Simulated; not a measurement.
# A GaN/AlN heterostructure: alignment and tunnelling, part 2 of 5

Aim: the band alignment of GaN/AlN and what a thin layer of the second crystal passes. The lead is GaN zinc blende(001) and the layer set into it AlN zinc blende(001), on a common net of side 3.217 Å (+0.0 % and +3.4 % against typed lattice constants near PBE's). Layer spacings come from each crystal relaxed along the normal on that net, and the joins take bond lengths estimated from both crystals. The first steps treat the bulk crystals alone. A measured valence offset exists (0.60 eV, GaN higher) and is compared at the end.

PBE DFT, plane waves, PAW files (the session's first sound run).

So far. Step 3 (The bulk crystal and its band edges, strain -0.0001 …): The searched edges give 1.54 eV, as on the mesh.

### Step 4. Relaxing along the normal, strain 0.034, crystal AlN zinc blende(001)

System of this step: AlN. The structure is tetragonal, space group I-4m2 (No. 119). Conventional cell: a = 3.217 Å, b = 3.217 Å, c = 4.295 Å, α = 90.00°, β = 90.00°, γ = 90.00°. Nearest to Al lie 4 N at 1.93 Å. N has 4 Al at 1.93 Å nearest. Farther neighbours and most contacts between anions are not listed.

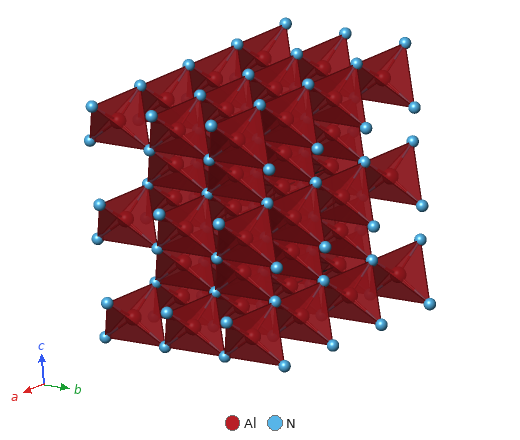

The cell of this step (aluminium red, nitrogen blue). 3×2×2 cells are drawn. Some periodic images of atoms are drawn too.

The crystal is held to the common net and relaxed along the normal.

Input file input.yaml:

```yaml
crystal:
  lattice:
    - [3.217, 0.0, 0.0]
    - [0.0, 3.217, 0.0]
    - [0.0, 0.0, 4.2953324789]
  atoms:
    - { symbol: Al, position: [0.0, 0.0, 0.0] }
    - { symbol: "N", position: [0.5, 0.0, 0.25] }
    - { symbol: Al, position: [0.5, 0.5, 0.5] }
    - { symbol: "N", position: [0.0, 0.5, 0.75] }
kpoints:
  mp_grid: { grid: [8, 8, 6] }
scf:
  occupations: { method: fixed }
  max_iter: 120
hamiltonian:
  xc: pbe
output: {}
relax:
  f_tol: 0.01
  max_steps: 40
  cell: { fix: [a, b, angles] }
```

Started as:

```bash
$ dft run input.yaml --threads 4 --pin off --max-ram 16384MiB --backend cpu --events-out ev --progress --plain --runs-dir out
```

Numbers of over 12 decimals in the logs are rounded to 6 here.

Output:

```text
[...]
Crystal: 4 atoms, lattice volume = 44.453 Å³
Basis set: ecut = 420 eV, 855 PW (Γ), exchange–correlation on 48×48×60 points (8 copies of the dense FFT grid, shifted against one another)
Bands: 12, of which v1, the nominal top of the filled ones, is band 8 counted from 1 (7 counted from 0)
Symmetry: 16 space group operations
[...]
k-points: 60 of 384 (time reversal used)
[...]
SCF iter   1: F=—  HF=-1848.343231 eV  |F-HF|=—  |Δ(HF+E_count)|=         —  Δρ=6.87e-4  dr2=9.50e-5  ethr=1.77e-3  ⟨swp⟩=4.9  Hψ=3953  notcnv=0  defer=76
[...]
SCF iter   6: F=-1848.343631 eV  HF=-1848.343631 eV  |F-HF|=1.70e-10  |Δ(HF+E_count)|=   4.29e-9  Δρ=9.88e-7  dr2=1.78e-10  ethr=5.28e-11  ⟨swp⟩=1.1  Hψ=2291  notcnv=0
SCF 1 converged in 6 iterations: F = -1848.343631 eV  dr2 = 1.78e-10
[...]
relax step   1: F+E_penalty+E_count = -1848.34363081 eV  Δ(F+E_penalty+E_count) = +0.000e0 eV  max|allowed force component| = 2.116e-16 eV/Å  Δτ_max = 0.0000 Å  P = -7.454 GPa  Ω = 44.453 Å³  fix = [a, b, alpha, beta, gamma]  reactions: a -9.659, b -9.659 GPa  (6 SCF iters, dr2 threshold 1.00e-7 eV, accepted)
Crystal: 4 atoms, lattice volume = 44.121 Å³
Basis set: ecut = 420 eV, 847 PW (Γ), exchange–correlation on 48×48×60 points (8 copies of the dense FFT grid, shifted against one another)
[...]
SCF iter   4: F=-1848.349200 eV  HF=-1848.349200 eV  |F-HF|=1.17e-7  |Δ(HF+E_count)|=   2.55e-6  Δρ=2.52e-5  dr2=1.52e-7  ethr=2.50e-9  ⟨swp⟩=2.4  Hψ=2556  notcnv=0
SCF 2 converged in 4 iterations: F = -1848.349200 eV  dr2 = 1.52e-7
relax step   2: F+E_penalty+E_count = -1848.34920032 eV  Δ(F+E_penalty+E_count) = -5.570e-3 eV  max|allowed force component| = 7.980e-17 eV/Å  Δτ_max = 0.0000 Å  P = -6.244 GPa  Ω = 44.121 Å³  energy of the carried Pulay correction = +9.910e-4 eV  fix = [a, b, alpha, beta, gamma]  reactions: a -8.681, b -8.681 GPa  (4 SCF iters, dr2 threshold 4.00e-7 eV, accepted)
Crystal: 4 atoms, lattice volume = 43.849 Å³
[...]
SCF iter   4: F=-1848.351181 eV  HF=-1848.351181 eV  |F-HF|=9.07e-8  |Δ(HF+E_count)|=   2.30e-6  Δρ=2.20e-5  dr2=1.17e-7  ethr=2.50e-9  ⟨swp⟩=2.2  Hψ=2535  notcnv=0
SCF 3 converged in 4 iterations: F = -1848.351181 eV  dr2 = 1.17e-7
[...]
relax step   3: F+E_penalty+E_count = -1848.35118148 eV  Δ(F+E_penalty+E_count) = -1.981e-3 eV  max|allowed force component| = 1.457e-16 eV/Å  Δτ_max = 0.0000 Å  P = -5.230 GPa  Ω = 43.849 Å³  energy of the carried Pulay correction = +1.807e-3 eV  fix = [a, b, alpha, beta, gamma]  reactions: a -7.843, b -7.843 GPa  (4 SCF iters, dr2 threshold 4.00e-7 eV, accepted)
[...]
relax step   4: F+E_penalty+E_count = -1848.34966484 eV  Δ(F+E_penalty+E_count) = +1.517e-3 eV  max|allowed force component| = 9.714e-17 eV/Å  Δτ_max = 0.0000 Å  P = -5.292 GPa  Ω = 43.849 Å³  fix = [a, b, alpha, beta, gamma]  reactions: a -7.882, b -7.882 GPa  stress off target by 1.12e-1 GPa on what of the cell is left free  SCF on the basis re-selected at this cell (its energy is not comparable with the rows above)  (5 SCF iters)
[...]
relax step   5: F+E_penalty+E_count = -1848.34973957 eV  Δ(F+E_penalty+E_count) = -7.473e-5 eV  max|allowed force component| = 1.093e-16 eV/Å  Δτ_max = 0.0000 Å  P = -5.209 GPa  Ω = 43.827 Å³  energy of the carried Pulay correction = +6.689e-5 eV  fix = [a, b, alpha, beta, gamma]  reactions: a -7.813, b -7.813 GPa  (4 SCF iters, dr2 threshold 3.15e-8 eV, accepted)
[...]
SCF iter   4: F=-1848.349639 eV  HF=-1848.349639 eV  |F-HF|=4.05e-11  |Δ(HF+E_count)|=  5.96e-10  Δρ=4.28e-7  dr2=2.21e-11  ethr=1.00e-12  ⟨swp⟩=2.8  Hψ=2640  notcnv=0
SCF 6 converged in 4 iterations: F = -1848.349639 eV  dr2 = 2.21e-11
relax step   6: F+E_penalty+E_count = -1848.34963907 eV  Δ(F+E_penalty+E_count) = +1.005e-4 eV  max|allowed force component| = 1.102e-16 eV/Å  Δτ_max = 0.0000 Å  P = -5.210 GPa  Ω = 43.827 Å³  fix = [a, b, alpha, beta, gamma]  reactions: a -7.813, b -7.813 GPa  stress off target by 4.42e-3 GPa on what of the cell is left free  SCF on the basis re-selected at this cell (its energy is not comparable with the rows above)  (4 SCF iters)
[...]
SCF converged after 4 iterations
Free energy (F): -1848.349639 eV
[...]
Internal energy: -1848.349639 eV  (E = F + TS)
E sigma→0 (E₀):  -1848.349639 eV
Fermi energy:    6.645693 eV
[...]
--- Stress (GPa, compression-positive) ---
       -7.813009       0.000000      -0.000000
        0.000000      -7.813009       0.000000
       -0.000000       0.000000      -0.004417
  P = ⅓ Tr σ = -5.2101 GPa (-52.101 kbar)
--- Relaxed structure (4 steps of the walk, 4 accepted, 2 SCFs on fresh bases) ---
[...]
cell:  # Å, volume = 43.8266 Å³
    - [3.217, 0, 0]
    - [0, 3.217, 0]
    - [0, 0, 4.234829]
  atoms:
    - { symbol: Al, position: [0, 0, 0] }
    - { symbol: N, position: [0.5, 0, 0.25] }
    - { symbol: Al, position: [0.5, 0.5, 0.5] }
    - { symbol: N, position: [0, 0.5, 0.75] }
```

Elapsed: 4.5 s, on 4 threads of Arm Neoverse V1, shared host; peak memory 0.34 GiB.

The steps of the relaxation:

```csv
step,energy less that of the first step (eV),largest force component (eV/Å),pressure (GPa),volume (Å³)
1,0.0000,0.0000,-7.45,44.45
2,-0.0056,0.0000,-6.24,44.12
3,-0.0076,0.0000,-5.23,43.85
4*,-0.0060,0.0000,-5.29,43.85
5,-0.0061,0.0000,-5.21,43.83
6*,-0.0060,0.0000,-5.21,43.83
```

Relaxation steps marked * repeat the geometry before them on a plane-wave basis chosen anew for their cell, so energy and pressure can jump there.

Forces are held to the 16 operations that the run works with; a distortion that breaks them can't arise in this run.

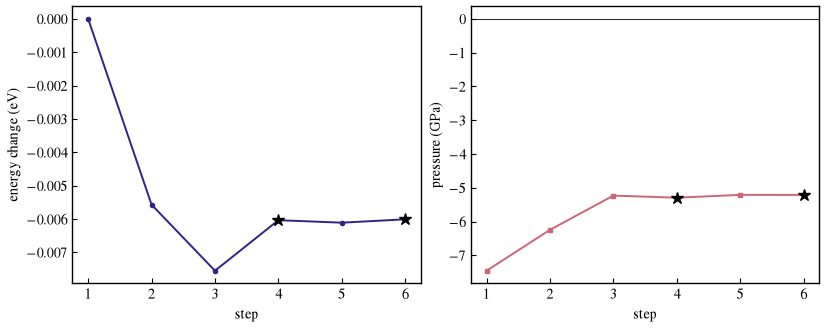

Energy and pressure along the relaxation. Stars mark steps on a basis chosen anew.

```csv
"conventional cell, symmetrised",before,after,change
a (Å),3.217,3.217,+0.0 %
b (Å),3.217,3.217,+0.0 %
c (Å),4.295,4.235,-1.4 %
volume (Å³/atom),11.11,10.96,-1.4 %
```

The relaxed structure:

```xyz
4
Lattice="3.2170 0.0000 0.0000 0.0000 3.2170 0.0000 0.0000 0.0000 4.2348" Properties=species:S:1:pos:R:3 pbc="T T T"
Al    0.0000    0.0000    0.0000
N     1.6085    0.0000    1.0587
Al    1.6085    1.6085    2.1174
N     0.0000    1.6085    3.1761
```

Numbers from this step:

```yaml
free_energy: -1848.3496 eV
fermi_energy: 6.646 eV
pressure: -5.210 GPa
```

### Step 5. The bulk crystal and its band edges, strain 0.034, crystal AlN zinc blende(001)

The band edges of the next crystal.

input.yaml: that of step 4 with these lines changed.

```diff
@@ -4,3 +4,3 @@
     - [0.0, 3.217, 0.0]
-    - [0.0, 0.0, 4.2953324789]
+    - [0.0, 0.0, 4.2348286212]
   atoms:
@@ -12,2 +12,3 @@
   mp_grid: { grid: [8, 8, 6] }
+  band_path: { path: [VBM, CBM], npoints: 24 }
 scf:
@@ -17,6 +18,7 @@
   xc: pbe
-output: {}
-relax:
-  f_tol: 0.01
-  max_steps: 40
-  cell: { fix: [a, b, angles] }
+output:
+  eigenvalues: true
+checkpoint:
+  write: AlN.run
+  compress: false
+  write_wavefunctions: false
```

Output:

```text
[...]
Crystal: 4 atoms, lattice volume = 43.827 Å³
Basis set: ecut = 420 eV, 847 PW (Γ)
Bands: 12, of which v1, the nominal top of the filled ones, is band 8 counted from 1 (7 counted from 0)
Symmetry: 16 space group operations
[...]
k-points: 60 of 384 (time reversal used)
[...]
SCF iter   1: F=—  HF=-1848.349276 eV  |F-HF|=—  |Δ(HF+E_count)|=         —  Δρ=7.27e-4  dr2=1.14e-4  ethr=1.77e-3  ⟨swp⟩=4.8  Hψ=3959  notcnv=0  defer=81
[...]
SCF iter   6: F=-1848.349595 eV  HF=-1848.349595 eV  |F-HF|=1.65e-10  |Δ(HF+E_count)|=   7.70e-9  Δρ=1.02e-6  dr2=1.70e-10  ethr=4.99e-11  ⟨swp⟩=3.5  Hψ=3892  notcnv=0
SCF 1 converged in 6 iterations: F = -1848.349595 eV  dr2 = 1.70e-10
[...]
SCF converged after 6 iterations
Free energy (F): -1848.349595 eV
[...]
Internal energy: -1848.349595 eV  (E = F + TS)
E sigma→0 (E₀):  -1848.349595 eV
Fermi energy:    6.645725 eV
[...]
--- Band table (eV; the first three rows and the last of 60) ---
  k-point 0: bands = [... 4 lower, 4.3849, 6.3891, 6.3891, 6.6457, 9.6095, 10.1960, 14.0390, 18.5081]
  k-point 1: bands = [... 4 lower, 4.4962, 5.9936, 6.2241, 6.2241, 10.0956, 10.9221, 14.2499, 17.9828]
  k-point 2: bands = [... 4 lower, 4.8135, 4.8277, 5.8033, 5.8033, 11.3145, 12.1149, 14.8670, 16.8782]
  k-point 59: bands = [... 4 lower, 3.1550, 3.1550, 3.8495, 3.8495, 12.8863, 12.8863, 17.5276, 17.5276]
```

Run time: 2.2 s. Hardware: 4 threads; peak memory 0.32 GiB; 7.9 s of CPU time.

Numbers from this step:

```yaml
gap_on_the_k_mesh: 2.964 eV
gap_on_path: 2.964 eV, by band count; negative where bands overlap
```

Levels at VBM (eV): -4.48, -2.26, -2.26, -0.26, -0.26, 0.00, 2.96, 3.55, 7.39.

The searched edges give 2.96 eV, as on the mesh.

### Step 6. Transmission through the layer, stack GaN 16 / AlN 2, barrier thickness 2.17 Å

This step: PBE DFT, plane waves, PAW files; ballistic transmission by layer matching, the first crystal as both leads.

System of this step: GaN (16) / AlN (2). The cell holds 18 atoms: 8 Ga, 9 N and 1 Al. Its edges and angles: a = 3.217 Å, b = 3.217 Å, c = 20.435 Å, α = 85.5°, β = 85.5°, γ = 90.0°. Regions: 0: GaN, 16 atoms (8 Ga and 8 N); 1: AlN, 2 atoms (1 Al and 1 N). The structure's axis is c.

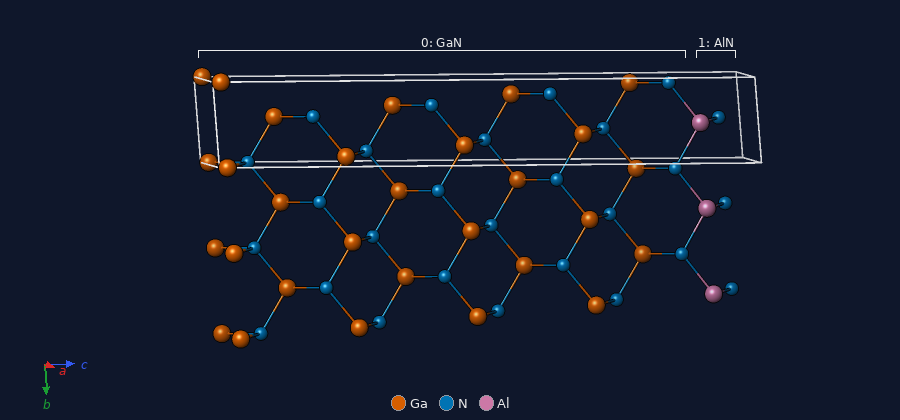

The cell of this step (gallium orange, nitrogen blue, aluminium pink). Bonds to atoms that aren't drawn are left out. 1×3×1 cells are drawn. Some periodic images of atoms are drawn too.

The layer is set into the first crystal, whose middle serves as both leads. T(E) is solved over a window about the lead's gap, at the wavevectors (0, 0).

Input file input.yaml:

```yaml
crystal:
  lattice:
    - [3.217, 0.0, 0.0]
    - [0.0, 3.217, 0.0]
    - [1.6085, 1.6085, 20.3078702485]
  atoms:
    - { symbol: Ga, position: [0.0, 0.0, 0.0] }
    - { symbol: "N", position: [0.4720096876, -0.0279903124, 0.0559806247] }
    - { symbol: Ga, position: [0.4440193753, 0.4440193753, 0.1119612494] }
    - { symbol: "N", position: [-0.0839709371, 0.4160290629, 0.1679418741] }
    - { symbol: Ga, position: [-0.1119612494, -0.1119612494, 0.2239224989] }
    - { symbol: "N", position: [0.3600484382, -0.1399515618, 0.2799031236] }
    - { symbol: Ga, position: [0.3320581259, 0.3320581259, 0.3358837483] }
    - { symbol: "N", position: [-0.1959321865, 0.3040678135, 0.391864373] }
    - { symbol: Ga, position: [-0.2239224989, -0.2239224989, 0.4478449977] }
    - { symbol: "N", position: [0.2480871888, -0.2519128112, 0.5038256224] }
    - { symbol: Ga, position: [0.2200968764, 0.2200968764, 0.5598062471] }
    - { symbol: "N", position: [-0.3078934359, 0.1921065641, 0.6157868719] }
    - { symbol: Ga, position: [-0.3358837483, -0.3358837483, 0.6717674966] }
    - { symbol: "N", position: [0.1361259394, -0.3638740606, 0.7277481213] }
    - { symbol: Ga, position: [0.108135627, 0.108135627, 0.783728746] }
    - { symbol: "N", position: [-0.4198546854, 0.0801453146, 0.8397093707] }
    - { symbol: Al, position: [-0.4466758072, -0.4466758072, 0.8933516144] }
    - { symbol: "N", position: [0.0272577678, -0.4727422322, 0.9454844645] }
kpoints:
  mp_grid: { grid: [8, 8, 1] }
scf:
  occupations: { method: fixed }
  max_iter: 120
hamiltonian:
  xc: pbe
output:
  eigenvalues: true
  transmission:
    leads: [[7, 9]]
    kpoints: [[0.0, 0.0]]
    e_range: [-1.5, 3.5]
    de: 0.06
  write_potential: true
  write_density: true
  volumetric_format: npy
```

Output:

```text
Warning: crystal.symmetry: narrowed to the stabiliser of the k-point mesh — unitary ops 4 → 1; excluded 3 operations that carry a point of the 8×8×1 mesh (shift [0, 0, 0]) off the mesh (the run samples exactly the mesh kpoints.mp_grid names, as under crystal.symmetry.detect: false, and its converged state has the mesh's symmetry, not the crystal's; ε∞, the Born charges and the force constants of a linear response (`dielectric:` by the response, `phonons.method: dfpt`) are averaged over those of the crystal's operations that the state keeps within a tolerance, where `mesh_tensors`, `unaveraged_element` or `gamma_mean_max_change_ev_ang2` stands beside them; [rest of the remark cut]
[...]
Crystal: 18 atoms, lattice volume = 210.168 Å³
Basis set: ecut = 420 eV, 4079 PW (Γ)
Bands: 94, of which v1, the nominal top of the filled ones, is band 76 counted from 1 (75 counted from 0)
Symmetry: 1 space group operations
k-points: 34 of 64 (time reversal used)
[...]
SCF iter   1: F=—  HF=-34267.420965 eV  |F-HF|=—  |Δ(HF+E_count)|=         —  Δρ=8.11e-4  dr2=4.01e-3  ethr=1.77e-3  ⟨swp⟩=4.9  Hψ=9997  notcnv=0  defer=523
[...]
SCF iter   7: F=-34267.422252 eV  HF=-34267.422252 eV  |F-HF|=6.62e-9  |Δ(HF+E_count)|=   2.25e-7  Δρ=3.70e-6  dr2=2.63e-8  ethr=6.58e-11  ⟨swp⟩=11.5  Hψ=12869  notcnv=0
SCF 1 converged in 7 iterations: F = -34267.422252 eV  dr2 = 2.63e-8
[...]
transmission: 3 of 26 steps passed
transmission: 7 of 26 steps passed
[...]
transmission: 26 of 26 steps passed
SCF converged after 7 iterations
Free energy (F): -34267.422252 eV
[...]
Internal energy: -34267.422252 eV  (E = F + TS)
E sigma→0 (E₀):  -34267.422252 eV
Fermi energy:    8.983503 eV
[...]
--- Band table (eV; the first three rows and the last of 34) ---
  k-point 0: bands = [... 72 lower, 8.6759, 8.9639, 8.9818, 8.9835, 10.6952, 11.9032, 12.0810, 12.3352, ... 14 higher]
  k-point 1: bands = [... 72 lower, 8.6693, 8.7264, 8.7942, 8.9407, 11.5837, 12.2240, 12.4536, 12.8546, ... 14 higher]
  k-point 2: bands = [... 72 lower, 8.4339, 8.5010, 8.6092, 8.7926, 12.8107, 12.8992, 13.0973, 13.6804, ... 14 higher]
  k-point 33: bands = [... 72 lower, 6.3528, 6.3614, 6.4573, 6.4644, 12.2572, 12.4713, 12.6611, 13.2269, ... 14 higher]
--- Transmission ---
  basis      : 89 plane waves across, 26 finite elements along
  points     : 1, as listed
  energies   : 84 from -1.500000 to 3.480000 eV about the Fermi level, 0.060000 eV apart; the leads are filled to 0.855847 eV, and channels, transmission and decay are at 0.840000 eV
  crystal 0  : N1Ga1, at the sites [7, 9], period 2.2737 Å, over 18.19 Å; its Hamiltonian steps by up to 1.4 meV
    offset         : up to 0.0000 Å between an atom of the period and one for which it stands
    channels       : 0.000000e0 a spin
    conductance    : none, the energies end too early or step too widely for 300 K: set another output.transmission.e_range or a lower de, or, where they end at an eighth of basis.ecutwfc, a higher one
    slowest decay  : 0.1198 /Å at (0.0000, 0.0000)
  junction   : crystal 0 to crystal 0, 9.15 to 27.19 Å
    transmission   : 0.000000e0 a spin
[...]
```

The job ended after 23 s (4 threads; peak memory 1 GiB).

A gap read on the k-mesh alone can miss the band edges.

This step gave:

| Quantity | Value |
| --- | --- |
| free energy | -34267.4223 eV |
| Fermi energy | 8.984 eV |
| gap on the k-mesh | 1.712 eV |
| potential step in the lower lead | 1.4 meV |
| slowest decay in the lead, at its filling level | 0.1198 Å⁻¹ |

One spin. Transmission, mean over the listed wavevectors against energy, zero at the highest filled level on the SCF mesh:

```csv
energy (eV),"transmission, mean over the listed wavevectors"
-1.500,2.29
-1.020,2.16
-0.480,1.87
0.000,0.827
0.480,0
1.020,0
1.500,0
1.980,0.797
2.520,0.880
2.880,0.894
3.000,0.891
```

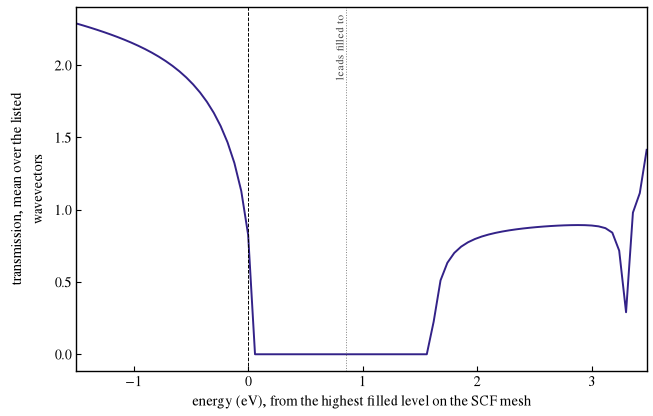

Transmission, mean over the listed wavevectors against energy.

Lower lead, k parallel (0, 0); values up to 1.5 1/Å, a degenerate pair printed once or twice; energies at which all values exceed this have no row. Table of Im kz of the slowest decaying states by energy, zero at the highest filled level on the SCF mesh:

```csv
energy (eV),decay 1 (Å⁻¹),decay 2 (Å⁻¹),decay 3 (Å⁻¹),decay 4 (Å⁻¹)
-1.500,0.960,-,-,-
-1.020,0.902,-,-,-
-0.480,0.838,-,-,-
0.000,0.781,-,-,-
0.480,0.107,0.303,0.303,0.723
1.020,0.116,0.434,0.434,0.654
1.500,0.0584,0.509,0.509,0.587
1.980,0.512,0.564,0.564,1.31
2.520,0.409,0.610,0.610,1.22
3.000,0.281,0.640,0.640,1.14
```

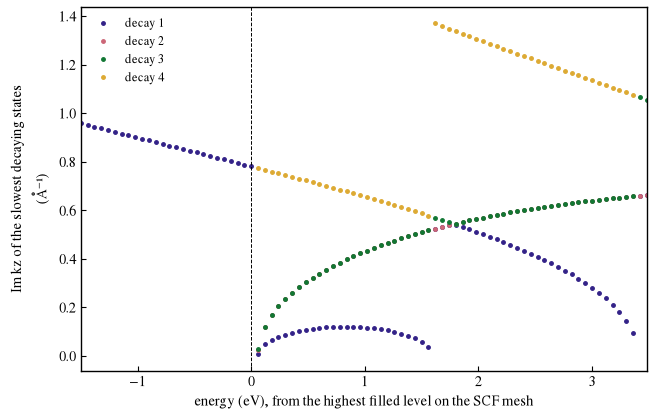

Im kz of the slowest decaying states against energy.

Lower lead, k parallel (0, 0). Re kz of states that move upwards against energy, zero at the highest filled level on the SCF mesh:

```csv
energy (eV),channel 1 (Å⁻¹),channel 2 (Å⁻¹),channel 3 (Å⁻¹)
-1.500,-0.734,-0.734,-0.355
-1.020,-0.569,-0.569,-0.269
-0.480,-0.377,-0.377,-0.168
0.000,-0.117,-0.117,-0.0482
0.480,-,-,-
1.020,-,-,-
1.500,-,-,-
1.980,0.133,-,-
2.520,0.235,-,-
3.000,0.319,-,-
```

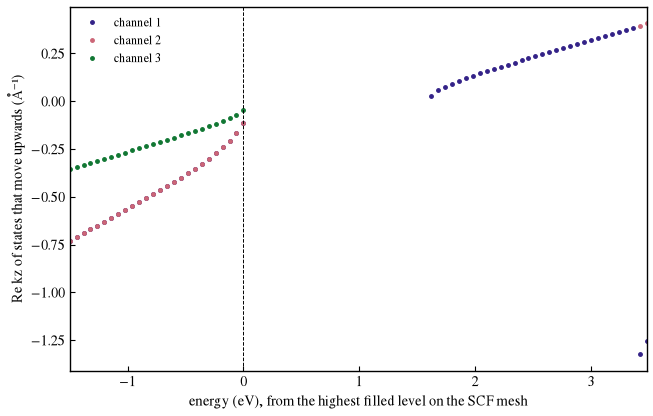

Re kz of states that move upwards against energy.

At the listed wavevectors the lead's channels close after -0.00 eV and open again at +1.62 eV (grid energies). At +1.82 eV, 0.2 eV over the upper of these grid energies, the mean transmission is 0.72, and at -0.20 eV it is 1.5. In the worse lead the potential repeats within 1.4 meV, which the program lets pass.

(Continued in part 3 of 5.)

[Logs are printed without paths, hosts, clocks, repeated set-up lines and the standing remarks that a program may print on its own settings, such as how far it seeks lower states.]

[Hosts, paths, dates, database ids (printed as entryN), source tags and the programs' standing remarks are cut or masked in the printed files.]
